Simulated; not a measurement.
## Electronic structure of HfO₂ (slab) in real space

Input

```
crystal:
  lattice:
    - [3.1088268763, 0.0, 0.0]
    - [-1.5544134381, 2.6923230508, 0.0]
    - [0.0, 0.0, 22.1626193152]
  atoms:
    - { symbol: Hf, position: [0.0, 0.0, 0.2556401276] }
    - { symbol: O, position: [0.3333333333, 0.6666666667, 0.308235663] }
    - { symbol: O, position: [0.3333333333, 0.6666666667, 0.2030445922] }
    - { symbol: Hf, position: [0.8333333333, 1.6666666667, 0.4758898006] }
    - { symbol: O, position: [0.5, 1.0, 0.528485336] }
    - { symbol: O, position: [0.5, 1.0, 0.4232942652] }
basis:
  ecutwfc: 420
kpoints:
  mp_grid: { grid: [9, 9, 1] }
hamiltonian:
  xc: pbe
  dispersion: d3bj
scf:
  occupations: { method: gaussian, width: 0.05 }
output:
  forces: true
  eigenvalues: true
  write_density: true
  write_potential: true
  elf: true
  volumetric_format: npy
efield:
  axis: 3
  dipole_correction: true
  ramp_width: 0.04
```

Command:

```sh
dft run input.yaml --threads 1 --pin off --max-ram 3072MiB --backend cpu --events-out ev --progress --plain --runs-dir out
```

Computed with DFT PBE+D3(BJ), scalar-relativistic, plane waves, PAW.

Core electrons are frozen (PAW), and the valence fields are smoothed inside the atomic spheres.

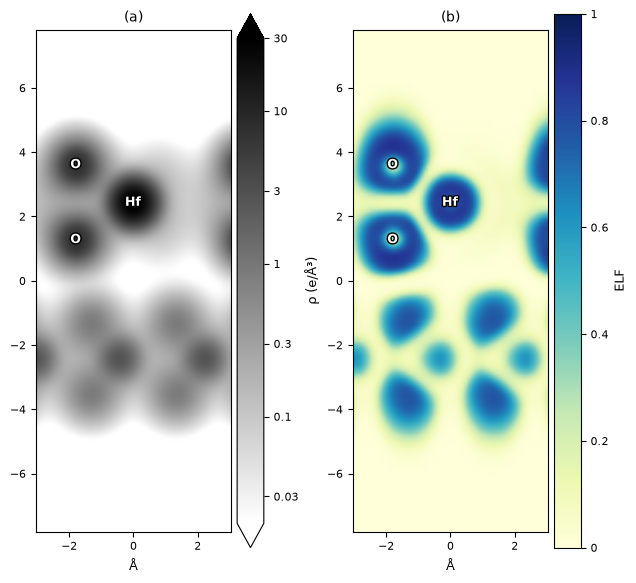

Figure 1. (a) valence pseudo-density; (b) electron localisation function on the (110) plane of the calculation cell, a cut from vacuum to vacuum.

What do the fields say about this system?

Atoms in the plane: Hf and O. Atoms just off the plane (Hf, 0.8 Å away and O, 0.8 Å away) can leave unmarked features too. Hf–O (2.14 Å): ρ at the midpoint is about 0.68 e/Å³; the ELF peaks at about 0.80 in the valence shell of O, 0.6 Å from its nucleus, and drops to about 0.20 between the two atoms: no localised pair shows between them. The density dies away to nearly zero in the vacuum. The features right at Hf lie inside the PAW spheres, where the map follows smoothed inner orbitals and isn't to be read closely.

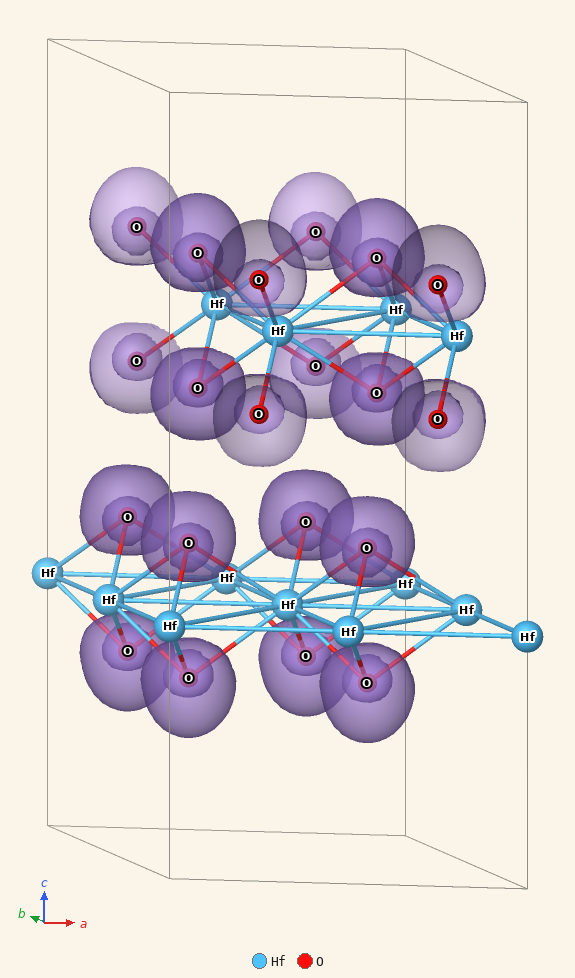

Figure 2. Isosurface of the electron localisation function at 0.75 (purple), seen slightly off an axis. Only the valence region is drawn (cores and ρ < 0.01 e/Å³ removed). Sticks mark near contacts.

What do the ELF domains correspond to?

At this value the surface marks out four regions wrapped around O (the valence shell of each), counted in one cell of 6 atoms. Counts are for one cell; the picture repeats the cell along the surface.


 Hf–Hf (3.11 Å): the ELF is about 0.15 at the midpoint; no localised pair shows between them.

Does the calculation make it a metal, or give it a gap?

It is gapped, with a Kohn–Sham gap of 1.7 eV on the k-point mesh, an upper bound to the gap of this method.

Timing: the PBE+D3(BJ) single point behind this (6 atoms in its input) took 14 s of wall time on one thread of Intel Xeon 6975P-C (Granite Rapids), with a peak memory of 0.5 GiB. The host was shared, and the program was a development build.
